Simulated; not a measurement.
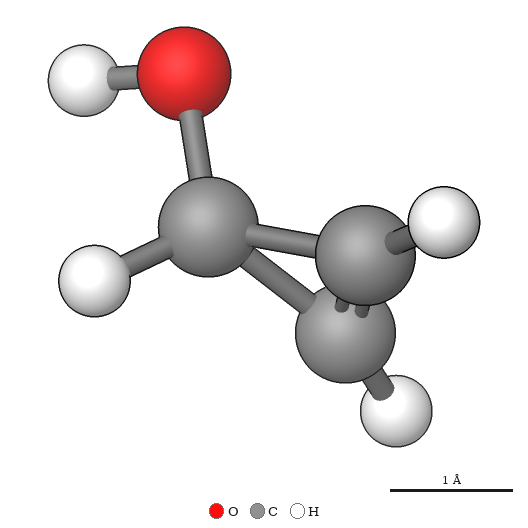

Ball-and-stick drawing of a structure. Multiple sticks mark multiple bonds (one Kekulé form).

The geometry was computed by an optimisation with PBE-D4/def2-SVP. No frequency run is at hand to confirm it as a minimum.

Description:

The molecule is C3H4O. Its SMILES string is `OC1C=C1`. Independent rings (smallest set): 1 of 3 members. Among its groups: alcohol, alkene. Coordination, clear cases only: 1 O bent.

A run of the calculation behind this (8 atoms in its input) took 11 s of wall time on 2 threads of Intel Xeon Platinum 8375C. The host was shared, and the program was a development build.
